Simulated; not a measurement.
# LuBe3: one candidate of a structure search, part 2 of 3

Aim: relax a trial structure of LuBe3 and see where it ends.

DFT PBE, scalar-relativistic, plane waves, PAW. The steps go on from the part before.

## 3. A loose first relaxation

The input, input.yaml:

```yaml
crystal:
  lattice:
    - [3.05495893, 0.0, 0.0]
    - [-1.52747947, 2.64567204, 0.0]
    - [0.0, 0.0, 6.13323292]
  atoms:
    - { symbol: Lu, position: [0.33333333, 0.66666667, 0.0] }
    - { symbol: Be, position: [0.66666667, 0.33333333, 0.2185371] }
    - { symbol: Be, position: [0.66666667, 0.33333333, 0.7814629] }
    - { symbol: Be, position: [0.66666667, 0.33333333, 0.5] }
basis:
  ecutwfc: 420
kpoints:
  mp_grid: { grid: [6, 6, 4] }
hamiltonian:
  xc: pbe
scf:
  occupations: { method: gaussian, width: 0.1 }
  lower_state_search: "off"
output:
  forces: true
  stress: true
  eigenvalues: true
relax:
  adjacent_minimum: "off"
  f_tol: 0.04
  max_steps: 70
  cell: { stress_tol: 0.4 }
```

On the command line:

```
dft run input.yaml --threads 1 --pin off --max-ram 2560MiB --backend cpu --events-out ev --progress --plain --runs-dir out
```

Standard output:

```text
Warning: RAYON_NUM_THREADS=1 ignored (pool sized by the plan → 1); use --threads N
Engine: dft, aarch64-unknown-linux-gnu
Pseudopotentials: kind: paw
Pseudopotential: Lu, paw, valence charge 25, recommended cutoff 420 eV (normal), Lu.paw
Pseudopotential: Be, paw, valence charge 2, recommended cutoff 420 eV (normal), Be.paw
Functional definition: PBE
  parameter kappa = 0.804
  parameter beta = 0.06672455060314922
  exchange = pbe_x(kappa = kappa, mu = beta*pi^2/3)
  correlation = pbe_c(beta = beta)
Crystal: 4 atoms, lattice volume = 49.571 Å³
Basis set: ecut = 420 eV, 957 PW (Γ), exchange–correlation on 48×48×90 points (8 copies of the dense FFT grid, shifted against one another)
Bands: 20, of which v1, the nominal top of the filled ones, is band 16 counted from 1 (15 counted from 0)
Symmetry: 12 space group operations
Space group: P-6m2 (ITA 187), of the structure as read, at distance tolerance 3.7e-5 Å
k-points: 21 of 144 (time reversal used)
Non-local potential: Lu, projectors of the file, l = 0: 3, l = 1: 2, l = 2: 2, l = 3: 3
Non-local potential: Be, projectors of the file, l = 0: 2, l = 1: 2, l = 2: 1
PAW form: soft (Blöchl's): semilocal exchange-correlation on the pseudo side does not see the compensation charge
PAW one-centre angular grid: Lu, 590 points (default); XC on 64 Gauss nodes
PAW one-centre angular grid: Be, 110 points (default); XC on 64 Gauss nodes
Initial density: superposition of atomic densities (neutral atoms: chi_scale 0, normalization atom), corrected by the library's trained network
Initial wavefunctions: pseudopotential atomic-orbital guess
Functional: x = pbe(κ = 0.804, μ = 0.2195149727645171), c = pbe(β = 0.06672455060314922)
SCF iter   1: F=—  HF=-15001.249207 eV  |F-HF|=—  |Δ(HF+E_count)|=         —  Δρ=1.62e-2  dr2=8.42e-1  ethr=1.77e-3  ⟨swp⟩=6.6  Hψ=2583  notcnv=0
preconditioner: auto → Kerker (q_TF=auto, 2.523 Å⁻¹)  [metal: Δε(μ)=0.091 eV  Ē_g=10.198 eV  σ=0.100 eV  W_gap=0.44  n_scr=10 (ndim 8)  ℏωp=28.4 eV  f_vac=0.000  D(μ)=2.12/eV (n_scr^D=22)]
SCF iter   2: F=—  HF=-15001.167047 eV  |F-HF|=—  |Δ(HF+E_count)|=   8.22e-2  Δρ=8.37e-3  dr2=2.22e-1  ethr=1.77e-3  ⟨swp⟩=2.7  Hψ=833  notcnv=0  defer=7
SCF iter   3: F=—  HF=-15001.163254 eV  |F-HF|=—  |Δ(HF+E_count)|=   3.79e-3  Δρ=9.21e-3  dr2=9.17e-2  ethr=7.17e-4  ⟨swp⟩=3.1  Hψ=835  notcnv=0  defer=8
SCF iter   4: F=—  HF=-15001.127267 eV  |F-HF|=—  |Δ(HF+E_count)|=   3.60e-2  Δρ=3.57e-3  dr2=8.25e-3  ethr=2.96e-4  ⟨swp⟩=3.0  Hψ=954  notcnv=0  defer=8
SCF iter   5: F=—  HF=-15001.126696 eV  |F-HF|=—  |Δ(HF+E_count)|=   5.71e-4  Δρ=2.26e-3  dr2=3.70e-3  ethr=2.66e-5  ⟨swp⟩=2.4  Hψ=747  notcnv=0  defer=8
SCF iter   6: F=—  HF=-15001.125681 eV  |F-HF|=—  |Δ(HF+E_count)|=   1.01e-3  Δρ=4.02e-4  dr2=6.17e-5  ethr=1.19e-5  ⟨swp⟩=2.2  Hψ=708  notcnv=0  defer=8
SCF iter   7: F=—  HF=-15001.125714 eV  |F-HF|=—  |Δ(HF+E_count)|=   3.32e-5  Δρ=2.00e-4  dr2=1.29e-5  ethr=1.99e-7  ⟨swp⟩=2.9  Hψ=805  notcnv=0  defer=8
SCF iter   8: F=—  HF=-15001.125719 eV  |F-HF|=—  |Δ(HF+E_count)|=   4.63e-6  Δρ=9.91e-5  dr2=3.00e-6  ethr=4.17e-8  ⟨swp⟩=2.3  Hψ=748  notcnv=0  defer=8
SCF iter   9: F=—  HF=-15001.125718 eV  |F-HF|=—  |Δ(HF+E_count)|=   3.72e-7  Δρ=3.33e-5  dr2=4.04e-7  ethr=9.67e-9  ⟨swp⟩=2.4  Hψ=740  notcnv=0  defer=8
SCF iter  10: F=-15001.125718 eV  HF=-15001.125718 eV  |F-HF|=1.24e-9  |Δ(HF+E_count)|=   3.37e-9  Δρ=5.81e-6  dr2=9.88e-9  ethr=3.23e-10  ⟨swp⟩=9.8  Hψ=2713  notcnv=0
SCF 1 converged in 10 iterations: F = -15001.125718 eV  dr2 = 9.88e-9
relax step   1: F+E_penalty+E_count = -15001.12571849 eV  Δ(F+E_penalty+E_count) = +0.000e0 eV  max|allowed force component| = 4.761e-1 eV/Å  Δτ_max = 0.0000 Å  P = +51.726 GPa  Ω = 49.571 Å³  (10 SCF iters, dr2 threshold 1.00e-7 eV, accepted)
Crystal: 4 atoms, lattice volume = 55.903 Å³
Basis set: ecut = 420 eV, 1077 PW (Γ), exchange–correlation on 48×48×90 points (8 copies of the dense FFT grid, shifted against one another)
Initial density: handed on by an earlier stage of this run
Initial wavefunctions: those handed on with the density
iter 1 solved again at ethr=1.40e-3 eV; its pass at ethr=3.10e-3 eV (dr2=4.33e-1 eV) is discarded
SCF iter   1: F=—  HF=-15002.948884 eV  |F-HF|=—  |Δ(HF+E_count)|=         —  Δρ=1.40e-2  dr2=4.33e-1  ethr=1.40e-3  ⟨swp⟩=1.2  Hψ=3726  notcnv=0
preconditioner: auto → Kerker (q_TF=auto, 2.473 Å⁻¹)  [metal: Δε(μ)=0.024 eV  Ē_g=10.379 eV  σ=0.100 eV  W_gap=0.13  n_scr=10 (ndim 8)  ℏωp=26.7 eV  f_vac=0.000  D(μ)=2.93/eV (n_scr^D=36)]
SCF iter   2: F=—  HF=-15002.891547 eV  |F-HF|=—  |Δ(HF+E_count)|=   5.73e-2  Δρ=6.68e-3  dr2=1.60e-1  ethr=1.40e-3  ⟨swp⟩=3.0  Hψ=878  notcnv=0
SCF iter   3: F=—  HF=-15002.879086 eV  |F-HF|=—  |Δ(HF+E_count)|=   1.25e-2  Δρ=5.27e-3  dr2=2.61e-2  ethr=5.17e-4  ⟨swp⟩=3.0  Hψ=973  notcnv=0  defer=9
SCF iter   4: F=—  HF=-15002.864149 eV  |F-HF|=—  |Δ(HF+E_count)|=   1.49e-2  Δρ=3.02e-3  dr2=5.75e-3  ethr=8.43e-5  ⟨swp⟩=3.0  Hψ=1144  notcnv=0  defer=9
SCF iter   5: F=—  HF=-15002.863157 eV  |F-HF|=—  |Δ(HF+E_count)|=   9.92e-4  Δρ=9.14e-4  dr2=1.05e-3  ethr=1.86e-5  ⟨swp⟩=2.3  Hψ=897  notcnv=0  defer=7
SCF iter   6: F=—  HF=-15002.862836 eV  |F-HF|=—  |Δ(HF+E_count)|=   3.21e-4  Δρ=3.65e-4  dr2=5.77e-5  ethr=3.40e-6  ⟨swp⟩=3.0  Hψ=802  notcnv=0  defer=7
SCF iter   7: F=—  HF=-15002.862930 eV  |F-HF|=—  |Δ(HF+E_count)|=   9.35e-5  Δρ=3.80e-4  dr2=5.59e-5  ethr=1.86e-7  ⟨swp⟩=3.1  Hψ=987  notcnv=0  defer=7
SCF iter   8: F=—  HF=-15002.862923 eV  |F-HF|=—  |Δ(HF+E_count)|=   6.81e-6  Δρ=9.95e-5  dr2=3.67e-6  ethr=1.80e-7  ⟨swp⟩=2.3  Hψ=712  notcnv=0  defer=7
SCF iter   9: F=-15002.862921 eV  HF=-15002.862922 eV  |F-HF|=5.04e-8  |Δ(HF+E_count)|=   1.66e-6  Δρ=1.25e-5  dr2=8.82e-8  ethr=1.29e-9  ⟨swp⟩=9.4  Hψ=3378  notcnv=0
SCF 2 converged in 9 iterations: F = -15002.862921 eV  dr2 = 8.82e-8
relax step   2: F+E_penalty+E_count = -15002.86292146 eV  Δ(F+E_penalty+E_count) = -1.737e0 eV  max|allowed force component| = 2.239e-1 eV/Å  Δτ_max = 0.0185 Å  P = +33.157 GPa  Ω = 55.903 Å³  energy of the carried Pulay correction = -1.996e-3 eV  (9 SCF iters, dr2 threshold 4.00e-7 eV, accepted)
Crystal: 4 atoms, lattice volume = 61.470 Å³
Basis set: ecut = 420 eV, 1247 PW (Γ), exchange–correlation on 48×48×90 points (8 copies of the dense FFT grid, shifted against one another)
iter 1 solved again at ethr=8.36e-4 eV; its pass at ethr=3.10e-3 eV (dr2=2.59e-1 eV) is discarded
SCF iter   1: F=—  HF=-15003.956578 eV  |F-HF|=—  |Δ(HF+E_count)|=         —  Δρ=9.40e-3  dr2=2.59e-1  ethr=8.36e-4  ⟨swp⟩=1.7  Hψ=3730  notcnv=0
preconditioner: auto → Kerker (q_TF=auto, 2.434 Å⁻¹)  [metal: Δε(μ)=0.041 eV  Ē_g=5.568 eV  σ=0.100 eV  W_gap=0.23  n_scr=22 (ndim 8)  ℏωp=22.7 eV  f_vac=0.000  D(μ)=3.07/eV (n_scr^D=36)]
SCF iter   2: F=—  HF=-15003.924666 eV  |F-HF|=—  |Δ(HF+E_count)|=   3.19e-2  Δρ=5.17e-3  dr2=1.04e-1  ethr=8.34e-4  ⟨swp⟩=3.0  Hψ=786  notcnv=0
SCF iter   3: F=—  HF=-15003.919359 eV  |F-HF|=—  |Δ(HF+E_count)|=   5.31e-3  Δρ=3.66e-3  dr2=1.06e-2  ethr=3.34e-4  ⟨swp⟩=3.0  Hψ=943  notcnv=0  defer=11
SCF iter   4: F=—  HF=-15003.909023 eV  |F-HF|=—  |Δ(HF+E_count)|=   1.03e-2  Δρ=2.33e-3  dr2=3.13e-3  ethr=3.43e-5  ⟨swp⟩=3.0  Hψ=1092  notcnv=0  defer=11
SCF iter   5: F=—  HF=-15003.908553 eV  |F-HF|=—  |Δ(HF+E_count)|=   4.69e-4  Δρ=7.29e-4  dr2=6.60e-4  ethr=1.01e-5  ⟨swp⟩=3.0  Hψ=1189  notcnv=0  defer=7
SCF iter   6: F=—  HF=-15003.908321 eV  |F-HF|=—  |Δ(HF+E_count)|=   2.32e-4  Δρ=3.17e-4  dr2=9.08e-5  ethr=2.13e-6  ⟨swp⟩=3.1  Hψ=971  notcnv=0  defer=7
SCF iter   7: F=—  HF=-15003.908424 eV  |F-HF|=—  |Δ(HF+E_count)|=   1.02e-4  Δρ=3.04e-4  dr2=4.82e-5  ethr=2.93e-7  ⟨swp⟩=2.9  Hψ=903  notcnv=0  defer=7
SCF iter   8: F=—  HF=-15003.908417 eV  |F-HF|=—  |Δ(HF+E_count)|=   6.95e-6  Δρ=1.33e-4  dr2=8.74e-6  ethr=1.55e-7  ⟨swp⟩=2.4  Hψ=690  notcnv=0  defer=7
SCF iter   9: F=-15003.908414 eV  HF=-15003.908414 eV  |F-HF|=5.85e-8  |Δ(HF+E_count)|=   2.36e-6  Δρ=7.49e-6  dr2=6.79e-8  ethr=1.29e-9  ⟨swp⟩=8.8  Hψ=3438  notcnv=0
SCF 3 converged in 9 iterations: F = -15003.908414 eV  dr2 = 6.79e-8
relax step   3: F+E_penalty+E_count = -15003.90841416 eV  Δ(F+E_penalty+E_count) = -1.045e0 eV  max|allowed force component| = 3.113e-1 eV/Å  Δτ_max = 0.0156 Å  P = +21.560 GPa  Ω = 61.470 Å³  energy of the carried Pulay correction = -3.564e-3 eV  (9 SCF iters, dr2 threshold 4.00e-7 eV, accepted)
[... from here on, the SCF cycles and remarks between the steps are left out ...]
relax step   4: F+E_penalty+E_count = -15004.60101510 eV  Δ(F+E_penalty+E_count) = -6.926e-1 eV  max|allowed force component| = 3.783e-1 eV/Å  Δτ_max = 0.0243 Å  P = +13.758 GPa  Ω = 66.537 Å³  energy of the carried Pulay correction = -4.863e-3 eV  (9 SCF iters, dr2 threshold 4.00e-7 eV, accepted)
relax step   5: F+E_penalty+E_count = -15005.07374485 eV  Δ(F+E_penalty+E_count) = -4.727e-1 eV  max|allowed force component| = 3.616e-1 eV/Å  Δτ_max = 0.0339 Å  P = +8.305 GPa  Ω = 70.530 Å³  energy of the carried Pulay correction = -5.811e-3 eV  (9 SCF iters, dr2 threshold 4.00e-7 eV, accepted)
relax step   6: F+E_penalty+E_count = -15005.43314024 eV  Δ(F+E_penalty+E_count) = -3.594e-1 eV  max|allowed force component| = 2.434e-1 eV/Å  Δτ_max = 0.0387 Å  P = +4.321 GPa  Ω = 73.328 Å³  energy of the carried Pulay correction = -6.439e-3 eV  (8 SCF iters, dr2 threshold 4.00e-7 eV, accepted)
relax step   7: F+E_penalty+E_count = -15005.69791145 eV  Δ(F+E_penalty+E_count) = -2.648e-1 eV  max|allowed force component| = 7.710e-3 eV/Å  Δτ_max = 0.0392 Å  P = +1.093 GPa  Ω = 74.633 Å³  energy of the carried Pulay correction = -6.723e-3 eV  (8 SCF iters, dr2 threshold 4.00e-7 eV, accepted)
relax step   8: F+E_penalty+E_count = -15005.88707212 eV  Δ(F+E_penalty+E_count) = -1.892e-1 eV  max|allowed force component| = 1.039e-1 eV/Å  Δτ_max = 0.0345 Å  P = -1.384 GPa  Ω = 74.277 Å³  energy of the carried Pulay correction = -6.646e-3 eV  (8 SCF iters, dr2 threshold 4.00e-7 eV, accepted)
relax step   9: F+E_penalty+E_count = -15006.03431528 eV  Δ(F+E_penalty+E_count) = -1.472e-1 eV  max|allowed force component| = 1.885e-1 eV/Å  Δτ_max = 0.0306 Å  P = -3.120 GPa  Ω = 71.782 Å³  energy of the carried Pulay correction = -6.096e-3 eV  (8 SCF iters, dr2 threshold 4.00e-7 eV, accepted)
relax step  10: F+E_penalty+E_count = -15006.11578994 eV  Δ(F+E_penalty+E_count) = -8.147e-2 eV  max|allowed force component| = 1.350e-1 eV/Å  Δτ_max = 0.0112 Å  P = -3.503 GPa  Ω = 68.266 Å³  energy of the carried Pulay correction = -5.281e-3 eV  (8 SCF iters, dr2 threshold 4.00e-7 eV, accepted)
relax step  11: F+E_penalty+E_count = -15006.19453527 eV  Δ(F+E_penalty+E_count) = -7.875e-2 eV  max|allowed force component| = 1.056e-2 eV/Å  Δτ_max = 0.0070 Å  P = -2.467 GPa  Ω = 62.397 Å³  energy of the carried Pulay correction = -3.810e-3 eV  (11 SCF iters, dr2 threshold 4.00e-7 eV, accepted)
relax step  12: F+E_penalty+E_count = -15006.22024317 eV  Δ(F+E_penalty+E_count) = -2.571e-2 eV  max|allowed force component| = 1.308e-1 eV/Å  Δτ_max = 0.0220 Å  P = +0.509 GPa  Ω = 56.574 Å³  energy of the carried Pulay correction = -2.194e-3 eV  (9 SCF iters, dr2 threshold 4.00e-7 eV, accepted)
relax step  13: F+E_penalty+E_count = -15006.23150593 eV  Δ(F+E_penalty+E_count) = -1.126e-2 eV  max|allowed force component| = 7.897e-2 eV/Å  Δτ_max = 0.0084 Å  P = -0.199 GPa  Ω = 58.330 Å³  energy of the carried Pulay correction = -2.699e-3 eV  (8 SCF iters, dr2 threshold 4.00e-7 eV, accepted)
relax step  14: F+E_penalty+E_count = -15006.23346837 eV  Δ(F+E_penalty+E_count) = -1.962e-3 eV  max|allowed force component| = 2.437e-2 eV/Å  Δτ_max = 0.0035 Å  P = -0.010 GPa  Ω = 57.839 Å³  energy of the carried Pulay correction = -2.559e-3 eV  (7 SCF iters, dr2 threshold 4.00e-7 eV, accepted)
relax step  15: F+E_penalty+E_count = -15006.46503272 eV  Δ(F+E_penalty+E_count) = -2.316e-1 eV  max|allowed force component| = 5.999e-2 eV/Å  Δτ_max = 0.0000 Å  P = +3.574 GPa  Ω = 57.839 Å³  stress off target by 1.03e1 GPa  SCF on the basis re-selected at this cell (its energy is not comparable with the rows above)  (8 SCF iters)
relax step  16: F+E_penalty+E_count = -15006.53814304 eV  Δ(F+E_penalty+E_count) = -7.311e-2 eV  max|allowed force component| = 6.910e-3 eV/Å  Δτ_max = 0.0039 Å  P = +0.816 GPa  Ω = 59.367 Å³  energy of the carried Pulay correction = -4.345e-4 eV  (7 SCF iters, dr2 threshold 4.00e-7 eV, accepted)
relax step  17: F+E_penalty+E_count = -15006.54028777 eV  Δ(F+E_penalty+E_count) = -2.145e-3 eV  max|allowed force component| = 5.551e-3 eV/Å  Δτ_max = 0.0008 Å  P = -0.187 GPa  Ω = 60.232 Å³  energy of the carried Pulay correction = -6.947e-4 eV  (6 SCF iters, dr2 threshold 4.00e-7 eV, accepted)
Basis set: ecut = 420 eV, 1177 PW (Γ), exchange–correlation on 40×40×128 points (8 copies of the dense FFT grid, shifted against one another)
iter 1 solved again at ethr=3.24e-8 eV; its pass at ethr=3.10e-3 eV (dr2=1.00e-5 eV) is discarded
SCF iter   1: F=—  HF=-15006.541106 eV  |F-HF|=—  |Δ(HF+E_count)|=         —  Δρ=8.96e-5  dr2=5.15e-7  ethr=3.24e-8  ⟨swp⟩=5.4  Hψ=4506  notcnv=0
preconditioner: auto → none  [insulator: Δε(μ)=0.125 eV  Ē_g=6.044 eV  σ=0.100 eV  W_gap=0.59  n_scr=6 (ndim 8)  ℏωp=22.9 eV  f_vac=0.000  D(μ)=1.33/eV (n_scr^D=4)  ε∞_Penn≈15.4]
SCF iter   2: F=—  HF=-15006.541105 eV  |F-HF|=—  |Δ(HF+E_count)|=   7.50e-7  Δρ=4.71e-5  dr2=2.91e-7  ethr=1.66e-9  ⟨swp⟩=3.4  Hψ=968  notcnv=0
SCF iter   3: F=—  HF=-15006.541106 eV  |F-HF|=—  |Δ(HF+E_count)|=   1.15e-6  Δρ=2.97e-5  dr2=9.18e-8  ethr=9.37e-10  ⟨swp⟩=3.0  Hψ=852  notcnv=0
SCF iter   4: F=—  HF=-15006.541107 eV  |F-HF|=—  |Δ(HF+E_count)|=   5.94e-7  Δρ=1.25e-5  dr2=1.16e-8  ethr=2.96e-10  ⟨swp⟩=2.4  Hψ=782  notcnv=0
SCF iter   5: F=—  HF=-15006.541107 eV  |F-HF|=—  |Δ(HF+E_count)|=   1.25e-7  Δρ=3.55e-6  dr2=3.17e-9  ethr=3.75e-11  ⟨swp⟩=2.1  Hψ=750  notcnv=0
SCF iter   6: F=-15006.541107 eV  HF=-15006.541107 eV  |F-HF|=8.19e-11  |Δ(HF+E_count)|=   8.50e-9  Δρ=4.49e-7  dr2=1.64e-10  ethr=8.26e-12  ⟨swp⟩=7.5  Hψ=2439  notcnv=0
SCF 18 converged in 6 iterations: F = -15006.541107 eV  dr2 = 1.64e-10
relax step  18: F+E_penalty+E_count = -15006.54110719 eV  Δ(F+E_penalty+E_count) = -8.194e-4 eV  max|allowed force component| = 5.740e-3 eV/Å  Δτ_max = 0.0000 Å  P = -0.184 GPa  Ω = 60.232 Å³  stress off target by 3.58e-1 GPa  SCF on the basis re-selected at this cell (its energy is not comparable with the rows above)  (6 SCF iters)
basis re-selected at this cell: Δ(F+E_penalty+E_count) = -8.194e-4 eV, ΔP = +0.004 GPa vs the last step (what re-selecting the basis moved, of the pressure what is left beyond the Pulay correction that the steps carried, after the strain that the cell walked since its last selection, with what the two solves' SCF thresholds leave and, on support functions, any second-order correction that the steps lacked; it is no measure of the basis error at this ecutwfc). The dense FFT grid was sized anew with the basis: this SCF ran on 20×20×64 points, the steps before it on 20×20×60, so part of this shift can come from that change (see relax.cell in the input reference). This SCF's stress stands 3.58e-1 GPa from its target on what of the cell is left free (relax.cell.stress_tol is 4.00e-1 GPa) and its largest allowed force component is 5.74e-3 eV/Å (relax.f_tol is 4.00e-2 eV/Å): within both
SCF converged after 6 iterations
Free energy (F): -15006.541107 eV
Harris-Foulkes:  -15006.541107 eV  (|F-HF|=8.19e-11)
Internal energy: -15006.534461 eV  (E = F + TS)
E sigma→0 (E₀):  -15006.537784 eV
Entropy (-TS):   -0.006646 eV (-1.661 meV/atom)
Fermi energy:    9.207246 eV
--- Per-component energies (eV) ---
  E_band       = -66.123471
  E_kinetic    = 479.356671
  E_local      = -12933.879049  (includes V_loc(G=0)·N_el)
  E_nonlocal   = 588.901313
  E_hartree    = 5886.917873
  E_xc         = -275.659367
  E_vxc        = -318.576196  (∫ρ·V_xc dr)
  E_paw        = -7553.760994  (= ΣΔE_a)
  E_vpaw       = 344.239582  (= ΣTr[D̂ρ^β])
  E_aug_tail   = 0.000029  (compensation charges beyond the density's cutoff)
  E_ewald      = -1198.410938
  E_smearing   = -0.006646  (= −TS)
  E_closure    = -0.000000  (closes the sum)
  Σ components = -15006.541107   (vs F -15006.541107, Δ=0.00e0)
--- Forces (eV/Å), atoms counted from 1 ---
  atom   1  Lu     0.00000000     0.00000000    -0.00000000
  atom   2  Be    -0.00000000     0.00000000    -0.00573969
  atom   3  Be    -0.00000000     0.00000000     0.00573969
  atom   4  Be     0.00000000     0.00000000    -0.00000000
  max |Σ_I F_I| component: 8.93e-17 eV/Å
--- Stress (GPa, compression-positive) ---
       -0.096150      -0.000000      -0.000000
       -0.000000      -0.096150       0.000000
       -0.000000       0.000000      -0.358300
  P = ⅓ Tr σ = -0.1835 GPa (-1.835 kbar)
--- Band table (eV; the first three rows and the last of 21) ---
  k-point 0: bands = ["-46.2701", "-17.0322", "-15.7040", "-15.7040", "1.3622", "3.0680", "3.3238", "4.5898", "4.9542", "4.9804", "4.9804", "5.1466", "5.1573", "5.1573", "7.0369", "7.3278", "12.0560", "12.7357", "12.7357", "16.8482"]
  k-point 1: bands = ["-46.2701", "-17.0322", "-15.7040", "-15.7040", "1.4628", "2.4540", "4.1038", "4.5902", "4.9541", "4.9804", "4.9804", "5.1466", "5.1573", "5.1573", "6.2700", "7.7854", "12.2466", "12.7357", "12.7357", "16.4244"]
  k-point 2: bands = ["-46.2701", "-17.0322", "-15.7040", "-15.7040", "1.6446", "2.0615", "4.5880", "4.8767", "4.9528", "4.9804", "4.9804", "5.1466", "5.1573", "5.1573", "5.4810", "7.9737", "12.4599", "12.7358", "12.7358", "16.0351"]
  k-point 20: bands = ["-45.8886", "-17.6881", "-17.6847", "-16.4288", "4.7395", "4.9494", "4.9738", "4.9985", "4.9987", "5.0408", "5.1326", "8.1018", "8.6450", "8.6815", "9.1167", "9.4623", "9.6912", "9.8437", "10.1274", "10.5103"]
--- Relaxed structure (16 steps of the walk, 16 accepted, 2 SCFs on fresh bases) ---
  F+E_penalty+E_count = -15006.54110719 eV   max|allowed force component| = 5.740e-3 eV/Å   (the final SCF, on the basis selected at the relaxed cell)
  cell:  # Å, volume = 60.2324 Å³
    - [2.7489658793783067, 2.5976064781101662e-9, 0.0]
    - [-1.3744829419387465, 2.380674284379439, 0.0]
    - [0.0, 0.0, 9.2036619952849]
  atoms:
    - { symbol: Lu, position: [0.3333333333333334, 0.6666666666666667, -3.181949774172131e-19] }
    - { symbol: Be, position: [0.6666666666666665, 0.33333333333333337, 0.26097309576984457] }
    - { symbol: Be, position: [0.6666666666666665, 0.33333333333333337, 0.7390269042301555] }
    - { symbol: Be, position: [0.6666666666666665, 0.33333333333333337, 0.5] }
```

Wall time 2.1 min (1 thread of Arm Neoverse N1, shared host); peak memory 0.34 GiB.

Step by step:

| step | E - E(step 1) (eV/cell) | largest force component (eV/Å) | pressure (GPa) | volume (Å³) |
| --- | --- | --- | --- | --- |
| 1 | 0.0000 | 0.4761 | 51.73 | 49.57 |
| 2 | -1.7372 | 0.2239 | 33.16 | 55.90 |
| 3 | -2.7827 | 0.3113 | 21.56 | 61.47 |
| 4 | -3.4753 | 0.3783 | 13.76 | 66.54 |
| 5 | -3.9480 | 0.3616 | 8.31 | 70.53 |
| 6 | -4.3074 | 0.2434 | 4.32 | 73.33 |
| 7 | -4.5722 | 0.0077 | 1.09 | 74.63 |
| 8 | -4.7614 | 0.1039 | -1.38 | 74.28 |
| 9 | -4.9086 | 0.1885 | -3.12 | 71.78 |
| 10 | -4.9901 | 0.1350 | -3.50 | 68.27 |
| 11 | -5.0688 | 0.0106 | -2.47 | 62.40 |
| 12 | -5.0945 | 0.1308 | 0.51 | 56.57 |
| 13 | -5.1058 | 0.0790 | -0.20 | 58.33 |
| 14 | -5.1078 | 0.0244 | -0.01 | 57.84 |
| 15 | -5.3393 | 0.0600 | 3.57 | 57.84 |
| 16 | -5.4124 | 0.0069 | 0.82 | 59.37 |
| 17 | -5.4146 | 0.0056 | -0.19 | 60.23 |
| 18 | -5.4154 | 0.0057 | -0.18 | 60.23 |

Step 1 is the start. Steps 15, 18 each repeat the geometry before them on a plane-wave basis chosen anew, so the energy can jump there without any move.

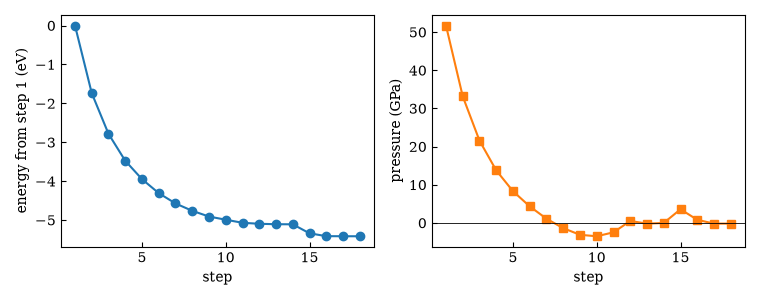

Energy and pressure along the relaxation.

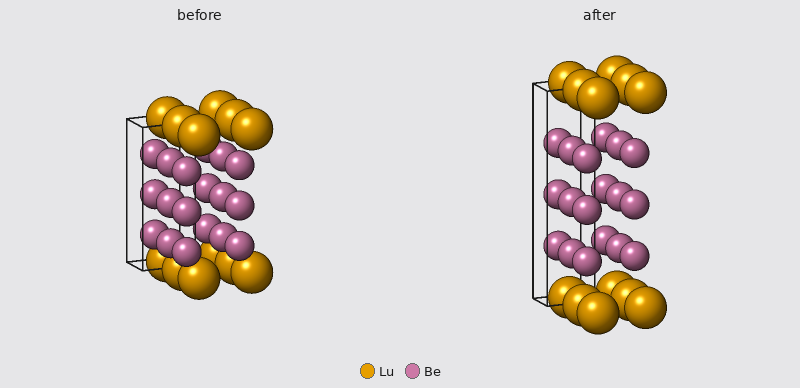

Before and after, at one scale.

|  | before | after | change |
| --- | --- | --- | --- |
| a (Å) | 3.055 | 2.749 | -10.0 % |
| b (Å) | 3.055 | 2.749 | -10.0 % |
| c (Å) | 6.133 | 9.204 | +50.1 % |
| volume (Å³/atom) | 12.39 | 15.06 | +21.5 % |
| shortest distance (Å) | 1.726 | 2.200 | +27.4 % |
| space group (0.01 Å) | P-6m2 | P-6m2 | same |

The run keeps the 12 symmetry operations of the start, so it could not have lowered the symmetry.

(Part 2 of 3 ends here.)
